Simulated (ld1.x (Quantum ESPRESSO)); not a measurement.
**A PAW potential for promethium, from input to tests**

Task: generate the file, and judge it by its errors in other configurations, its logarithmic derivatives, its ghosts and its cutoff.

Program: ld1.x (Quantum ESPRESSO) 7.5. Reference atom: LDA (PW92), scalar-relativistic, spherical and spin-unpolarised. All values are calculated.

## (1) Settings

The settings as typed:

```json
{"element": "promethium (Pm, Z = 61)", "type": "PAW", "frozen core": "[Kr] 4d10", "valence charge": "15", "reference configuration": "4f5 5s2 5p6 5d0 6s1.75 6p0 (charge +0.25)", "partial waves": "5s (bound): rcut 1.95, rcutus 2.15 bohr; 6s (bound): rcut 1.95, rcutus 2.15 bohr; 5p (bound): rcut 2.40, rcutus 2.60 bohr; 6p (bound, empty): rcut 2.40, rcutus 2.60 bohr; 5d (bound, empty): rcut 2.65, rcutus 3.25 bohr; 5d channel at 2.1 Ry: rcut 2.65, rcutus 3.25 bohr; 4f (bound): rcut 0.90, rcutus 1.15 bohr; 4f channel at 0.15 Ry: rcut 0.90, rcutus 1.15 bohr", "local potential": "all-electron potential smoothed inside 3.05 bohr (lloc = -1)", "core correction": "a·sin(br)/r model core inside 1.05 bohr", "augmentation charge": "BG, radius 0.75 bohr"}
```

The nodes and maxima of the atom's own shells, from an earlier all-electron run, set the scale for the radii.

All-electron outer shells of the reference configuration (LDA (PW92), scalar-relativistic, ld1.x):

| shell | level (eV) | outermost node (bohr) | outermost maximum (bohr) |
| --- | --- | --- | --- |
| 4p | -237.57 | 0.31 | 0.58 |
| 4d | -124.05 | 0.29 | 0.60 |
| 5s | -43.42 | 0.70 | 1.29 |
| 5p | -24.18 | 0.75 | 1.46 |
| 6s | -4.84 | 1.73 | 3.63 |
| 4f | -3.76 | – | 0.64 |
| 5d | -3.24 | 0.86 | 2.20 |
| 6p | -2.24 | 2.09 | 4.78 |

## (2) The generation run

Pm.in

```
 &input
   title='Pm', zed=61., rel=1, dft='PW', iswitch=3,
   config='[Xe] 4f5 5d0 6s1.75 6p0',
   nld=4, rlderiv=3.55, eminld=-5.0, emaxld=5.0, deld=0.02
 /
 &inputp
   pseudotype=3, lpaw=.true., tm=.true., lloc=-1, rcloc=3.05,
   nlcc=.true., rcore=1.05,
   which_augfun='BG', rmatch_augfun=0.75,
   file_pseudopw='Pm.UPF', file_wfcaegen='ae.wfc', file_wfcncgen='nc.wfc', file_beta='beta', file_chi='chi', file_wfcusgen='us.wfc'
 /
8
5S  1  0   2.00   0.00  1.95  2.15  0.0
6S  2  0   1.75   0.00  1.95  2.15  0.0
5P  2  1   6.00   0.00  2.40  2.60  0.0
6P  3  1   0.00   0.00  2.40  2.60  0.0
5D  3  2   0.00   0.00  2.65  3.25  0.0
5D  3  2   0.00   2.10  2.65  3.25  0.0
4F  4  3   5.00   0.00  0.90  1.15  0.0
4F  4  3   0.00   0.15  0.90  1.15  0.0
 &test
   configts(1)='4f5 5s2 5p6 5d0 6s1.75 6p0'
 /
```

Command:

```sh
$ ld1.x < Pm.in > Pm.out
```

The output, Pm.out (without the banner and most projector matrices):

```text
     Program LD1 v.7.5
     --------------------------- All-electron run ----------------------------

     Pm
     scalar relativistic calculation

     atomic number is 61.00
     dft =PW   lsd =0 sic =0 latt =0  beta=0.20 tr2=1.0E-14
     Exchange-correlation= PW
                           (   1   4   0   0   0   0   0)
     mesh =1259 r(mesh) = 100.89962 a.u. xmin = -7.00 dx = 0.01250
     1 Ry =  13.60569312 eV, c = 137.03599908

     n l     nl                  e(Ry)          e(Ha)          e(eV)
     1 0     1S 1( 2.00)     -3306.0858     -1653.0429    -44981.5892
     2 0     2S 1( 2.00)      -537.6919      -268.8460     -7315.6711
     2 1     2P 1( 6.00)      -480.4041      -240.2020     -6536.2307
     3 0     3S 1( 2.00)      -117.2934       -58.6467     -1595.8581
     3 1     3P 1( 6.00)       -99.3048       -49.6524     -1351.1106
     4 0     4S 1( 2.00)       -23.3682       -11.6841      -317.9406
     4 1     4P 1( 6.00)       -17.4612        -8.7306      -237.5711
     3 2     3D 1(10.00)       -74.5912       -37.2956     -1014.8644
     5 0     5S 1( 2.00)        -3.1911        -1.5955       -43.4166
     5 1     5P 1( 6.00)        -1.7771        -0.8885       -24.1784
     4 2     4D 1(10.00)        -9.1172        -4.5586      -124.0462
     4 3     4F 1( 5.00)        -0.2760        -0.1380        -3.7554
     5 2     5D 1( 0.00)        -0.2381        -0.1190        -3.2390
     6 0     6S 1( 1.75)        -0.3557        -0.1779        -4.8400
     6 1     6P 1( 0.00)        -0.1644        -0.0822        -2.2363

     final scf error:  3.3E-15 reached in  29 iterations

     Etot =  -20026.953527 Ry,  -10013.476764 Ha, -272480.583883 eV

     Ekin =   21356.890373 Ry,   10678.445187 Ha,  290575.296479 eV
     Encl =  -48704.510817 Ry,  -24352.255409 Ha, -662658.627886 eV
     Eh   =    7763.701510 Ry,    3881.850755 Ha,  105630.540246 eV
     Exc  =    -443.034593 Ry,    -221.517297 Ha,   -6027.792722 eV

     normalization and overlap integrals

     s(1S/1S) =  1.000000  <r> =   0.0232  <r2> =    0.0007  r(max) =   0.0148
     s(2S/2S) =  1.000000  <r> =   0.0990  <r2> =    0.0116  r(max) =   0.0843
     s(2P/2P) =  1.000000  <r> =   0.0871  <r2> =    0.0093  r(max) =   0.0673
     s(3S/3S) =  1.000000  <r> =   0.2608  <r2> =    0.0777  r(max) =   0.2379
     s(3P/3P) =  1.000000  <r> =   0.2590  <r2> =    0.0777  r(max) =   0.2350
     s(4S/4S) =  1.000000  <r> =   0.5932  <r2> =    0.3972  r(max) =   0.5497
     s(4P/4P) =  1.000000  <r> =   0.6282  <r2> =    0.4489  r(max) =   0.5779
     s(3D/3D) =  1.000000  <r> =   0.2363  <r2> =    0.0657  r(max) =   0.1924
     s(5S/5S) =  1.000000  <r> =   1.4389  <r2> =    2.3317  r(max) =   1.2861
     s(5P/5P) =  1.000000  <r> =   1.6947  <r2> =    3.2706  r(max) =   1.4574
     s(4D/4D) =  1.000000  <r> =   0.6887  <r2> =    0.5507  r(max) =   0.6000
     s(4F/4F) =  1.000000  <r> =   1.0627  <r2> =    1.5966  r(max) =   0.6387
     s(5D/5D) =  1.000000  <r> =   3.1374  <r2> =   12.0714  r(max) =   2.2015
     s(6S/6S) =  1.000000  <r> =   4.2009  <r2> =   19.9628  r(max) =   3.6296
     s(6P/6P) =  1.000000  <r> =   5.6276  <r2> =   35.9852  r(max) =   4.7785

     ------------------------ End of All-electron run ------------------------

     --------------------- Generating PAW atomic setup --------------------

      Generating local potential from pseudized AE potential:
      Matching radius rcloc =   3.0500

      Local pseudo, rcloc= 3.047 Estimated cut-off energy=     2.61 Ry

      Computing core charge for nlcc:

       r > 1.05 : true rho core
       r < 1.05 : rho core = a sin(br)/r    a=  15.54  b=   2.59

      Integrated core pseudo-charge :   7.92
      Wfc-us  5S rcutus= 2.147  Estimated cut-off energy=    11.72 Ry
      Wfc-us  6S rcutus= 2.147  Estimated cut-off energy=    23.10 Ry
      Wfc-us  5P rcutus= 2.622  Estimated cut-off energy=    12.36 Ry
      Wfc-us  6P rcutus= 2.622  Estimated cut-off energy=    22.75 Ry
      Wfc-us  5D rcutus= 3.284  Estimated cut-off energy=    10.60 Ry
      Wfc-us  5D rcutus= 3.284  Estimated cut-off energy=    10.22 Ry
      Wfc-us  4F rcutus= 1.149  Estimated cut-off energy=   118.52 Ry
      Wfc-us  4F rcutus= 1.149  Estimated cut-off energy=   120.92 Ry

     Required augmentation: BG   radius:    0.750000
     Message from routine us2paw:
     WARNING: using Bloechl style augmentation functions is not a good idea, as analytical overlap are not implemented in pwscf: use BESSEL or GAUSS instead.
     Message from routine us2paw:
     WARNING: using Bloechl style augmentation functions is not a good idea, as analytical overlap are not implemented in pwscf: use BESSEL or GAUSS instead.
     Message from routine us2paw:
     WARNING: using Bloechl style augmentation functions is not a good idea, as analytical overlap are not implemented in pwscf: use BESSEL or GAUSS instead.
     Message from routine us2paw:
     WARNING: using Bloechl style augmentation functions is not a good idea, as analytical overlap are not implemented in pwscf: use BESSEL or GAUSS instead.
     [... 1 repeated line left out ...]
     WARNING: using Bloechl style augmentation functions is not a good idea, as analytical overlap are not implemented in pwscf: use BESSEL or GAUSS instead.
     [... 1 repeated line left out ...]
     WARNING: using Bloechl style augmentation functions is not a good idea, as analytical overlap are not implemented in pwscf: use BESSEL or GAUSS instead.
     [... 1 repeated line left out ...]
     WARNING: using Bloechl style augmentation functions is not a good idea, as analytical overlap are not implemented in pwscf: use BESSEL or GAUSS instead.
     [... 1 repeated line left out ...]
     WARNING: using Bloechl style augmentation functions is not a good idea, as analytical overlap are not implemented in pwscf: use BESSEL or GAUSS instead.
     [... 1 repeated line left out ...]
     WARNING: using Bloechl style augmentation functions is not a good idea, as analytical overlap are not implemented in pwscf: use BESSEL or GAUSS instead.
     [... 1 repeated line left out ...]
     WARNING: using Bloechl style augmentation functions is not a good idea, as analytical overlap are not implemented in pwscf: use BESSEL or GAUSS instead.
     [... 1 repeated line left out ...]
     WARNING: using Bloechl style augmentation functions is not a good idea, as analytical overlap are not implemented in pwscf: use BESSEL or GAUSS instead.
     [... 1 repeated line left out ...]
     WARNING: using Bloechl style augmentation functions is not a good idea, as analytical overlap are not implemented in pwscf: use BESSEL or GAUSS instead.
     [... 1 repeated line left out ...]
     WARNING: using Bloechl style augmentation functions is not a good idea, as analytical overlap are not implemented in pwscf: use BESSEL or GAUSS instead.
     [... 1 repeated line left out ...]
     WARNING: using Bloechl style augmentation functions is not a good idea, as analytical overlap are not implemented in pwscf: use BESSEL or GAUSS instead.
     [... 1 repeated line left out ...]
     WARNING: using Bloechl style augmentation functions is not a good idea, as analytical overlap are not implemented in pwscf: use BESSEL or GAUSS instead.
     [... 1 repeated line left out ...]
     WARNING: using Bloechl style augmentation functions is not a good idea, as analytical overlap are not implemented in pwscf: use BESSEL or GAUSS instead.
     [... 1 repeated line left out ...]
     WARNING: using Bloechl style augmentation functions is not a good idea, as analytical overlap are not implemented in pwscf: use BESSEL or GAUSS instead.
     [... 1 repeated line left out ...]
     WARNING: using Bloechl style augmentation functions is not a good idea, as analytical overlap are not implemented in pwscf: use BESSEL or GAUSS instead.
     [... 1 repeated line left out ...]
     WARNING: using Bloechl style augmentation functions is not a good idea, as analytical overlap are not implemented in pwscf: use BESSEL or GAUSS instead.
     [... 1 repeated line left out ...]
     WARNING: using Bloechl style augmentation functions is not a good idea, as analytical overlap are not implemented in pwscf: use BESSEL or GAUSS instead.
     [... 1 repeated line left out ...]
     WARNING: using Bloechl style augmentation functions is not a good idea, as analytical overlap are not implemented in pwscf: use BESSEL or GAUSS instead.
     [... 1 repeated line left out ...]
     WARNING: using Bloechl style augmentation functions is not a good idea, as analytical overlap are not implemented in pwscf: use BESSEL or GAUSS instead.
     [... 1 repeated line left out ...]
     WARNING: using Bloechl style augmentation functions is not a good idea, as analytical overlap are not implemented in pwscf: use BESSEL or GAUSS instead.
     [... 1 repeated line left out ...]
     WARNING: using Bloechl style augmentation functions is not a good idea, as analytical overlap are not implemented in pwscf: use BESSEL or GAUSS instead.
     [... 1 repeated line left out ...]
     WARNING: using Bloechl style augmentation functions is not a good idea, as analytical overlap are not implemented in pwscf: use BESSEL or GAUSS instead.
     [... 1 repeated line left out ...]
     WARNING: using Bloechl style augmentation functions is not a good idea, as analytical overlap are not implemented in pwscf: use BESSEL or GAUSS instead.
     [... 1 repeated line left out ...]
     WARNING: using Bloechl style augmentation functions is not a good idea, as analytical overlap are not implemented in pwscf: use BESSEL or GAUSS instead.
     [... 1 repeated line left out ...]
     WARNING: using Bloechl style augmentation functions is not a good idea, as analytical overlap are not implemented in pwscf: use BESSEL or GAUSS instead.
     [... 1 repeated line left out ...]
     WARNING: using Bloechl style augmentation functions is not a good idea, as analytical overlap are not implemented in pwscf: use BESSEL or GAUSS instead.
     Gaussians generated with zeta:    58.777778

     Estimated PAW energy = -554.673061 Ryd

     The PAW screened D coefficients
     0.72484     0.44363     0.00000     0.00000     0.00000     0.00000
     0.00000     0.00000
     0.44363     0.12521     0.00000     0.00000     0.00000     0.00000
     0.00000     0.00000
     0.00000     0.00000    -0.99542    -0.11437     0.00000     0.00000
     0.00000     0.00000
     0.00000     0.00000    -0.11437    -0.15366     0.00000     0.00000
     0.00000     0.00000
     0.00000     0.00000     0.00000     0.00000    -0.18272    -0.02542
     0.00000     0.00000
     0.00000     0.00000     0.00000     0.00000    -0.02542     0.29428
     0.00000     0.00000
     0.00000     0.00000     0.00000     0.00000     0.00000     0.00000
    -8.26141    -4.84571
     0.00000     0.00000     0.00000     0.00000     0.00000     0.00000
    -4.84571    -2.87180

     The PAW descreened D coefficients (US)
    -4.49759    -1.67859     0.00000     0.00000     0.00000     0.00000
     0.00000     0.00000
    -1.67859    -0.75039     0.00000     0.00000     0.00000     0.00000
     0.00000     0.00000
     0.00000     0.00000    -0.13743    -1.22553     0.00000     0.00000
     0.00000     0.00000
     0.00000     0.00000    -1.22553    -1.01420     0.00000     0.00000
     0.00000     0.00000
     0.00000     0.00000     0.00000     0.00000     1.07935     1.84610
     0.00000     0.00000
     0.00000     0.00000     0.00000     0.00000     1.84610     1.56123
     0.00000     0.00000
     0.00000     0.00000     0.00000     0.00000     0.00000     0.00000
    -5.95398    -3.39415
     0.00000     0.00000     0.00000     0.00000     0.00000     0.00000
    -3.39415    -1.95794

     ------------------- End of pseudopotential generation -------------------

     [... the all-electron block is printed once more ...]


     Computing logarithmic derivative in   3.56226
     Computing logarithmic derivative in   3.56226
     Computing the partial wave expansion
     R is outside the sphere for l=    0 j= 0.00
     R is outside the sphere for l=    0 j= 0.00
     R is outside the sphere for l=    1 j= 0.00
     R is outside the sphere for l=    1 j= 0.00
     R is outside the sphere for l=    2 j= 0.00
     R is outside the sphere for l=    2 j= 0.00
     R is outside the sphere for l=    3 j= 0.00
     R is outside the sphere for l=    3 j= 0.00

     ---------------------- Testing the pseudopotential ----------------------

     Pm
     scalar relativistic calculation

     atomic number is 61.00   valence charge is 15.00
     dft = SLA  PW   NOGX NOGC   lsd =0 sic =0 latt =0  beta=0.20 tr2=1.0E-14
     mesh =1259 r(mesh) = 100.89962 xmin = -7.00 dx = 0.01250

     n l     nl             e AE (Ry)        e PS (Ry)    De AE-PS (Ry)
     4 3     4F   1( 5.00)       -0.27602       -0.27608        0.00007
     1 0     5S   1( 2.00)       -3.19106       -3.19105       -0.00001
     2 1     5P   1( 6.00)       -1.77708       -1.77711        0.00003
     3 2     5D   1( 0.00)       -0.23806       -0.23809        0.00003
     2 0     6S   1( 1.75)       -0.35573       -0.35574        0.00000
     3 1     6P   1( 0.00)       -0.16437       -0.16437        0.00000

     eps = 8.8E-15  iter = 11

     Etot =  -20026.953527 Ry,  -10013.476764 Ha, -272480.583883 eV
     Etotps =  -554.673066 Ry,    -277.336533 Ha,   -7546.711516 eV

     Ekin =     267.706775 Ry,     133.853388 Ha,    3642.336228 eV
     Encl =    -501.543702 Ry,    -250.771851 Ha,   -6823.849696 eV
     Ehrt =     122.198356 Ry,      61.099178 Ha,    1662.593329 eV
     Ecxc =    -443.034495 Ry,    -221.517247 Ha,   -6027.791377 eV
     (Ecc =     -13.723536 Ry,      -6.861768 Ha,    -186.718218 eV)

     ---------------------- End of pseudopotential test ----------------------
```

Wall time 1.7 s (1 thread of Neoverse-V2, shared host). (Generation and the later configuration tests together.)

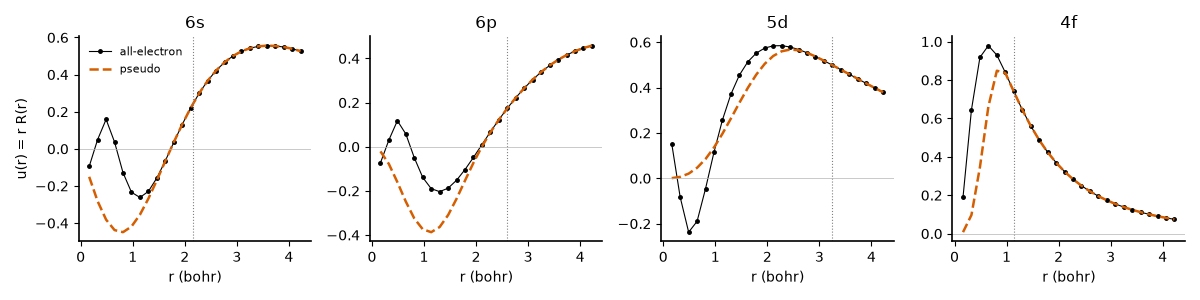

All-electron and pseudo partial waves (6s, 6p, 5d, 4f), with the matching radii dotted. The curves join 26 sampled radii, too few to resolve the innermost nodes.

(Continued in part 2 of 2.)
